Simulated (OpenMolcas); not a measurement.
**Excited-state calculation, with input and output: GeH3 (part 1 of 3)**

GeH3, multiplicity 2, computed with CASSCF/6-31G** (OpenMolcas 26.06).

The geometry comes from this level: PBE0-D4/def2-TZVP.

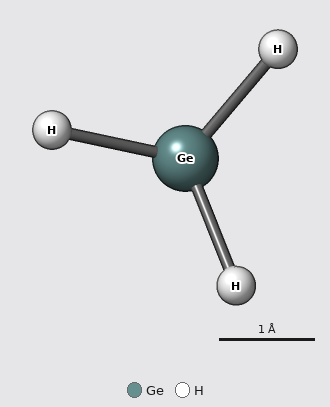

**Figure 1.** The structure as given in the input (ball-and-stick view, seen on its broad side). Sticks mark near contacts. Bond lengths as drawn: Ge–H 1.54 Å.

Input file:
```
>>> EXPORT MOLCAS_PRINT=2

&GATEWAY
  XBAS
  Ge.6-31G**
  H.6-31G**
  End of Basis
  ZMAT
  Ge1
  H2 1 1.539089
  H3 1 1.539135 2 111.11836
  H4 1 1.539106 2 111.11762 3 124.27885
  End of ZMAT

&SEWARD

&RASSCF
  FileOrb=$CurrDir/step1.RasOrb
  Spin=2
  Nactel=3 0 0
  Inactive=16
  Ras2=3
  CIRoot=2 2 1
  OrbListing=NoCore
```

Run on 1 thread of AMD EPYC (Zen 3), 176 GiB of memory available, shared host.

Launched with:
```bash
export MOLCAS_MEM=1860
pymolcas step2.input > step2.log
```

What the program printed:
```
--- Start Module: gateway ---

                                              &GATEWAY

                       available to each process: 1.9 GB of memory, 1 thread

++    Symmetry information:
      ---------------------

                    Character Table for C1

                             E
                    a        1  x, y, xy, Rz, z, xz, Ry, yz, Rx, I
--

++    Basis set information:
      ----------------------

      Basis set label: GE.6-31G**.....

      Electronic valence basis set:
      ------------------
      Associated Effective Charge  32.000000 au
      Associated Actual Charge     32.000000 au
      Nuclear Model: Point charge

      Shell  nPrim  nBasis  Cartesian Spherical Contaminant
         s      22       5        X
         p      16       4        X
         d       5       3        X

      Basis set label: H.6-31G**.....

      Electronic valence basis set:
      ------------------
      Associated Effective Charge   1.000000 au
      Associated Actual Charge      1.000000 au
      Nuclear Model: Point charge

      Shell  nPrim  nBasis  Cartesian Spherical Contaminant
         s       4       2        X
         p       1       1        X
--

++    Molecular structure info:
      -------------------------

                    ************************************************
                    **** Cartesian Coordinates / bohr, angstrom ****
                    ************************************************

     Center  Label                x              y              z                     x              y              z
        1      GE1              0.000000       0.000000       0.000000              0.000000       0.000000       0.000000
        2      H2               0.000000       0.000000       2.908457              0.000000       0.000000       1.539089
        3      H3               2.713200       0.000000      -1.047936              1.435764       0.000000      -0.554544
        4      H4              -1.528110      -2.241903      -1.047881             -0.808641      -1.186364      -0.554515

                    ***************************************
                    *    InterNuclear Distances / bohr    *
                    ***************************************

               1 GE1           2 H2            3 H3            4 H4
    1 GE1      0.000000
    2 H2       2.908457        0.000000
    3 H3       2.908544        4.797343        0.000000
    4 H4       2.908489        4.797276        4.797379        0.000000

                    *******************************************
                    *    InterNuclear Distances / angstrom    *
                    *******************************************

               1 GE1           2 H2            3 H3            4 H4
    1 GE1      0.000000
    2 H2       1.539089        0.000000
    3 H3       1.539135        2.538645        0.000000
    4 H4       1.539106        2.538609        2.538664        0.000000

                    **************************************
                    *    Valence Bond Angles / degree    *
                    **************************************
                          Atom centers                 Phi
                      2 H2       1 GE1      3 H3       111.12
                      2 H2       1 GE1      4 H4       111.12
                      3 H3       1 GE1      4 H4       111.12
--

            Nuclear Potential Energy             33.63209307 au

--- Stop Module: gateway /rc=_RC_ALL_IS_WELL_ ---

--- Start Module: seward ---

                                              &SEWARD

                       available to each process: 1.9 GB of memory, 1 thread

               SEWARD will generate:
                  Multipole Moment integrals up to order  2
                  Kinetic Energy integrals
                  Nuclear Attraction integrals (point charge)
                  One-Electron Hamiltonian integrals
                  Velocity integrals
                  Orbital angular momentum around (  0.0155  -0.0294   0.0106 )
                  Velocity quadrupole around (  0.0155  -0.0294   0.0106 )
                  Two-Electron Repulsion integrals

                   Integrals are discarded if absolute value <: 1.00E-14
                   Integral cutoff threshold is set to       <: 1.00E-16

            Nuclear Potential Energy             33.63209307 au

      Basis set specifications :
      Symmetry species         a
      Basis functions           50

--- Stop Module: seward /rc=_RC_ALL_IS_WELL_ ---
--- Module seward spent 1 second ---

--- Start Module: rasscf ---

                                              &RASSCF

                       available to each process: 1.9 GB of memory, 1 thread

      Header of the ONEINT file:
      --------------------------

      OrdInt status: non-squared

      Cartesian coordinates in angstrom:
      -----------------------------------------------------
      No.  Label        X            Y            Z
      -----------------------------------------------------
       1   GE1        0.00000000   0.00000000   0.00000000
       2   H2         0.00000000   0.00000000   1.53908900
       3   H3         1.43576381   0.00000000  -0.55454380
       4   H4        -0.80864122  -1.18636419  -0.55451480
      -----------------------------------------------------
      Nuclear repulsion energy =   33.63209307

++    Wave function specifications:
      -----------------------------

      Number of closed shell electrons          32
      Number of electrons in active shells       3
      Max number of holes in RAS1 space          0
      Max nr of electrons in RAS3 space          0
      Number of inactive orbitals               16
      Number of active orbitals                  3
      Number of secondary orbitals              31
      Spin quantum number                      0.5
      State symmetry                             1
--

++    Orbital specifications:
      -----------------------

      Symmetry species                           1
                                                 a
      Frozen orbitals                            0
      Inactive orbitals                         16
      Active orbitals                            3
      RAS1 orbitals                              0
      RAS2 orbitals                              3
      RAS3 orbitals                              0
      Secondary orbitals                        31
      Deleted orbitals                           0
      Number of basis functions                 50
--

++    CI expansion specifications:
      ----------------------------

      Number of CSFs                             8
      Number of determinants                     9
      Number of root(s) required                 2
      Root chosen for geometry opt.              2
      CI roots used                              1     2
      weights                                0.500 0.500
      highest root included in the CI            2
      max. size of the explicit Hamiltonian      8
--

++    Optimization specifications:
      ----------------------------

      RASSCF algorithm: Conventional
      Maximum number of macro iterations       200
      Maximum number of SX iterations          100
      Threshold for RASSCF energy            1.000E-08
      Threshold for max MO rotation          1.000E-01
      Threshold for max BLB element          1.000E-04
      Level shift parameter                  5.000E-01
      Make Quasi-Newton update
--

      The MO-coefficients are taken from the file:
      step1.RasOrb
      Title: RASSCF canonical orbitals for CASPT2

      Total molecular charge    0.00

      ************************************************************************************************************************
      *                                            Wave function control section                                             *
      ************************************************************************************************************************

                                         RASSCF iterations: Energy and convergence statistics
                                         ----------------------------------------------------

          iter iter root      energy       change     param      element    value   shift minimum  type update hh:mm:ss
 Nr of preliminary CI iterations:   1
      Total energies have been shifted. Add                -2000.00 au
        1   1   12    0   -76.65341461    0.00E+00  -2.75E-01*  18  28 1  7.11E-02*  0.33   0.00    SX    NO    0:00:00
        2   1   11    0   -76.66456896   -1.12E-02*  1.10E-01*  18  28 1  1.58E-02*  0.33   0.00    SX    NO    0:00:00
        3   1   10    0   -76.66631662   -1.75E-03*  7.40E-02   18  28 1  5.50E-03*  0.33   0.00    SX    NO    0:00:00
        4   1    9    0   -76.66714977   -8.33E-04* -6.00E-02   15  17 1  3.40E-03*  0.33   0.00    SX    NO    0:00:00
        5   1    9    0   -76.66772946   -5.80E-04* -2.10E-01*  15  17 1  3.12E-03*  0.33   2.50    QN   YES    0:00:00
        6   1   10    0   -76.66930967   -1.58E-03* -2.26E-01*  18  27 1  2.50E-03*  0.33   2.27    QN   YES    0:00:00
        7   1   10    0   -76.67046524   -1.16E-03* -1.43E-01*  18  27 1  5.85E-03*  0.33   1.44    QN   YES    0:00:00
        8   1   12    0   -76.67102112   -5.56E-04* -1.19E-01*  18  27 1  6.83E-03*  0.33   1.55    QN   YES    0:00:00
        9   1   12    0   -76.67181487   -7.94E-04* -1.97E-01*  18  22 1 -6.23E-03*  0.32   2.39    QN   YES    0:00:00
       10   1   18    0   -76.67337127   -1.56E-03* -1.58E-01*  18  20 1 -7.57E-03*  0.31   1.27    QN   YES    0:00:00
       11   1   14    0   -76.67502690   -1.66E-03* -1.67E-01*  16  17 1 -5.85E-03*  0.31   1.94    QN   YES    0:00:00
       12   1   10    0   -76.67690654   -1.88E-03*  7.94E-02   18  27 1 -6.61E-03*  0.31   1.50    QN   YES    0:00:00
       13   1    9    0   -76.67755504   -6.49E-04*  4.59E-02   18  27 1 -5.98E-03*  0.31   1.58    QN   YES    0:00:00
       14   1    9    0   -76.67788272   -3.28E-04*  2.49E-02   18  27 1 -3.26E-03*  0.31   1.59    QN   YES    0:00:00
       15   1    9    0   -76.67804736   -1.65E-04* -2.16E-02   18  22 1  1.52E-03*  0.31   1.46    QN   YES    0:00:00
       16   1    9    0   -76.67812575   -7.84E-05*  1.39E-02   17  22 1 -1.05E-03*  0.31   1.39    QN   YES    0:00:00
       17   1    8    0   -76.67816669   -4.09E-05*  1.05E-02   18  27 1  1.26E-03*  0.31   1.34    QN   YES    0:00:00
       18   1    8    0   -76.67818197   -1.53E-05* -3.07E-03   18  27 1  6.23E-04*  0.31   1.31    QN   YES    0:00:00
       19   1    7    0   -76.67818482   -2.85E-06*  1.45E-03   18  20 1  1.51E-04*  0.31   1.25    QN   YES    0:00:00
       20   1    7    0   -76.67818523   -4.18E-07*  5.42E-04   18  20 1  9.47E-05   0.31   1.38    QN   YES    0:00:00
       21   1    6    0   -76.67818534   -1.02E-07*  2.15E-04   18  20 1  3.74E-05   0.31   1.30    QN   YES    0:00:00
       22   1    6    0   -76.67818535   -1.78E-08*  8.97E-05   17  27 1  1.47E-05   0.31   1.28    QN   YES    0:00:00
       23   1    5    0   -76.67818536   -2.72E-09  -2.44E-05   15  22 1 -4.78E-06   0.31   1.26    QN   YES    0:00:00
      Convergence after 23 iterations
       24   1    5    0   -76.67818536   -4.01E-10  -2.44E-05   12  46 1  2.25E-06   0.31   1.26    QN   YES    0:00:00

      ************************************************************************************************************************
                                                      Wave function printout:
                       occupation of active orbitals, and spin coupling of open shells (u,d: Spin up or down)
      ************************************************************************************************************************

      Note: transformation to natural orbitals
      has been made, which may change the order of the CSFs.

      printout of CI-coefficients larger than  0.05 for root  1
      energy=   -2076.783926
      conf/sym  111     Coeff  Weight
             1  2u0   0.79710 0.63537
             2  u20  -0.58540 0.34270
             4  udu  -0.07882 0.00621
             6  uud   0.07165 0.00513
             8  0u2   0.08831 0.00780

      printout of CI-coefficients larger than  0.05 for root  2
      energy=   -2076.572445
      conf/sym  111     Coeff  Weight
             1  2u0  -0.57705 0.33299
             2  u20  -0.79564 0.63304
             3  20u   0.06289 0.00395
             4  udu  -0.07442 0.00554
             5  02u  -0.13829 0.01913
             8  0u2  -0.05900 0.00348

      Natural orbitals and occupation numbers for root  1
      sym 1:   1.977742   1.000468   0.021790

      Natural orbitals and occupation numbers for root  2
      sym 1:   1.001195   1.975257   0.023548

      ************************************************************************************************************************
      *                                                    Final results                                                     *
      ************************************************************************************************************************

++    Final optimization conditions:
      ------------------------------

      Average CI energy                           -2076.67818536
      RASSCF energy for state  2                  -2076.57244476
      Super-CI energy                                -0.00000000
      RASSCF energy change                           -0.00000000
      Max change in MO coefficients               7.368E-05
      Max non-diagonal density matrix element    -2.439E-05
      Maximum BLB matrix element                  2.249E-06
      (orbital pair  12,  46 in symmetry   1)
      Norm of electronic gradient            7.209E-02
--

      Final state energy(ies):
      ------------------------

::    RASSCF root number  1 Total energy:  -2076.78392595
::    RASSCF root number  2 Total energy:  -2076.57244476

++    Molecular orbitals:
      -------------------

      Pseudonatural active orbitals and approximate occupation numbers

      Molecular orbitals for symmetry species 1: a

      Orbital                 1         2         3         4         5         6         7         8         9        10
      Energy          -405.2552  -52.1842  -46.2761  -46.2752  -46.2747   -7.2075   -5.1839   -5.1796   -5.1783   -1.6360
      Occ. No.           2.0000    2.0000    2.0000    2.0000    2.0000    2.0000    2.0000    2.0000    2.0000    2.0000
```

Timing: the OpenMolcas run behind this (4 atoms in its input) took 4.2 s of wall time on one thread of AMD EPYC 7R43 (Zen 3). The machine was shared with other jobs, which can slow a run.
